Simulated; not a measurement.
# C6H15B (SMILES CCB(CC)CC): a chain of runs

Aim: a series of 8 runs (wB97X-V/def2-SVP, U-wB97X-V/def2-SVP) of C6H15B and its partners. 

The calculation is run with an electronic-structure code.

### 1 The molecule

C6H15B: 22 atoms, total charge 0, spin state singlet. As SMILES, `CCB(CC)CC`. The shape is that of a PBE0-D4/def2-TZVP optimisation. The run starts from this shape.

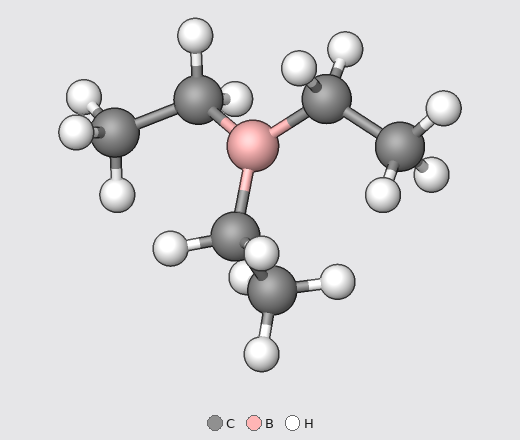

The structure, seen from a chosen angle (carbon grey, boron pink, hydrogen white).

### 2 A structure relaxation at wB97X-V/def2-SVP (start density atoms) (run 1)

Input file in.yaml:

```yaml
crystal:
  periodic: [false, false, false]
  atoms:
    - {symbol: C, position_ang: [-0.873420, -2.126590, -1.404660]}
    - {symbol: C, position_ang: [-0.260370, -0.749010, -1.624670]}
    - {symbol: B, position_ang: [0.212770, 0.082420, -0.377120]}
    - {symbol: C, position_ang: [0.214940, 1.650390, -0.507380]}
    - {symbol: C, position_ang: [1.018640, 2.469940, 0.492670]}
    - {symbol: C, position_ang: [0.623380, -0.617940, 0.969640]}
    - {symbol: C, position_ang: [-0.592860, -0.600330, 1.911370]}
    - {symbol: H, position_ang: [-0.232820, -2.760730, -0.787180]}
    - {symbol: H, position_ang: [-1.839780, -2.054050, -0.898660]}
    - {symbol: H, position_ang: [-1.042210, -2.653110, -2.347400]}
    - {symbol: H, position_ang: [0.678100, -0.861380, -2.198260]}
    - {symbol: H, position_ang: [-0.897730, -0.143500, -2.280320]}
    - {symbol: H, position_ang: [-0.852160, 1.923550, -0.438870]}
    - {symbol: H, position_ang: [0.477270, 1.928370, -1.536770]}
    - {symbol: H, position_ang: [0.905070, 3.544520, 0.327830]}
    - {symbol: H, position_ang: [0.711400, 2.263920, 1.521200]}
    - {symbol: H, position_ang: [2.086020, 2.242010, 0.426060]}
    - {symbol: H, position_ang: [1.450860, -0.094440, 1.459600]}
    - {symbol: H, position_ang: [0.939100, -1.655440, 0.823090]}
    - {symbol: H, position_ang: [-1.442310, -1.136870, 1.480690]}
    - {symbol: H, position_ang: [-0.360230, -1.072380, 2.868830]}
    - {symbol: H, position_ang: [-0.923660, 0.420670, 2.120310]}
basis:
  gaussian:
    orbitals: def2-SVP
hamiltonian:
  xc: {name: wB97X-V}
relax: {}
```

Launch:

```console
$ dft run in.yaml --threads 8 --pin off --max-ram 17400MiB --events-out events.jsonl --progress --plain --runs-dir runs
```

Output, cut to the lines that bear on the results:

```text
Warning: RAYON_NUM_THREADS=8 ignored (pool sized by the plan → 8); use --threads N
[...]
Functional definition: wB97X-V
  name "wB97X-V"
[...]
      + integral(e_c_pw_opposite_spin*poly(b97_u_opposite, cos0, cos1)) + vv10(b, c)
1988 factors; integrals over basis functions are off by at most 3.6e-4 eV
637 factors; integrals over basis functions are off by at most 3.1e-7 eV
[...]
mean field -7136.82522231 eV, -262.2734894060 hartree, gradient 3.9e-5 eV, S^2 0.000000; 0 other end points of the search recorded, 0 dependent functions left out
[...]
reference -7136.82522013 eV, -262.2734893257 hartree; 28, 28 occupied and 145, 145 virtual orbitals, 1988 factors
[...]
Atom 14 at     0.905435     3.570157     0.338976 Å, force    -0.000119    -0.000768    -0.000057 eV/Å
Atom 15 at     0.696733     2.273833     1.535744 Å, force    -0.000007     0.000103    -0.000738 eV/Å
Atom 16 at     2.095823     2.255465     0.445621 Å, force    -0.000781     0.000202     0.000180 eV/Å
Atom 17 at     1.469504    -0.095434     1.463886 Å, force     0.000168     0.000265    -0.000924 eV/Å
Atom 18 at     0.948963    -1.669415     0.823867 Å, force     0.000025     0.000483    -0.000431 eV/Å
Atom 19 at    -1.449901    -1.139522     1.488164 Å, force     0.000679     0.000367     0.000551 eV/Å
Atom 20 at    -0.361295    -1.076319     2.889971 Å, force     0.000248     0.000268    -0.000563 eV/Å
Atom 21 at    -0.921652     0.430468     2.132205 Å, force     0.000191    -0.000839    -0.000109 eV/Å
Dipole moment:    -0.009151     0.003519    -0.015251 e Å
```

Run time: 30 s. Hardware: 8 threads of Arm Neoverse V2, shared host; peak memory 0.88 GiB.

Steps, from the record of the run:

```csv
step,energy from the first frame kept (eV),largest force (eV/Å)
1,0.0000,0.3636
2,-0.0335,0.0922
3,-0.0361,0.0519
4,-0.0362,0.0364
5,-0.0362,0.0061
```

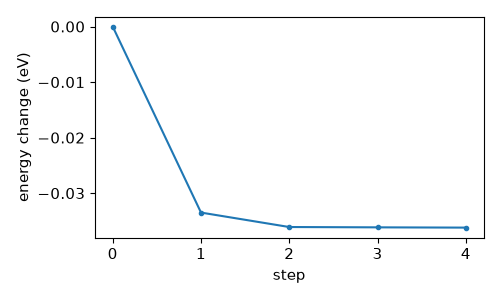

Energy along the run.

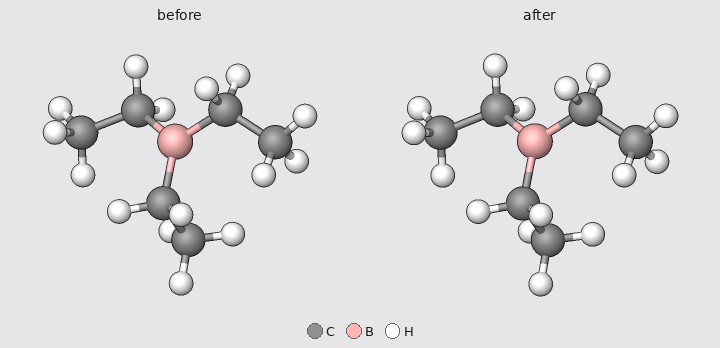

Before and after, at one scale.

After the run. Some bond lengths: C1–C2 1.532 Å, C2–B3 1.585 Å, B3–C4 1.586 Å, C4–C5 1.531 Å, B3–C6 1.587 Å, C6–C7 1.545 Å, C1–H8 1.103 Å, C1–H9 1.104 Å, C1–H10 1.103 Å, C2–H11 1.114 Å, C2–H12 1.106 Å, C4–H13 1.113 Å, C4–H14 1.107 Å, C5–H15 1.103 Å, C5–H16 1.103 Å, C5–H17 1.104 Å. Some angles: C1–C2–B3 118.9°, C2–B3–C4 117.6°, C2–B3–C6 121.4°, C4–B3–C6 120.9°, B3–C4–C5 118.7°, B3–C6–C7 108.3°, C1–C2–H11 109.2°, C1–C2–H12 110.8°, B3–C2–H11 101.8°, B3–C2–H12 110.8°.

[end of part 1 of 3]
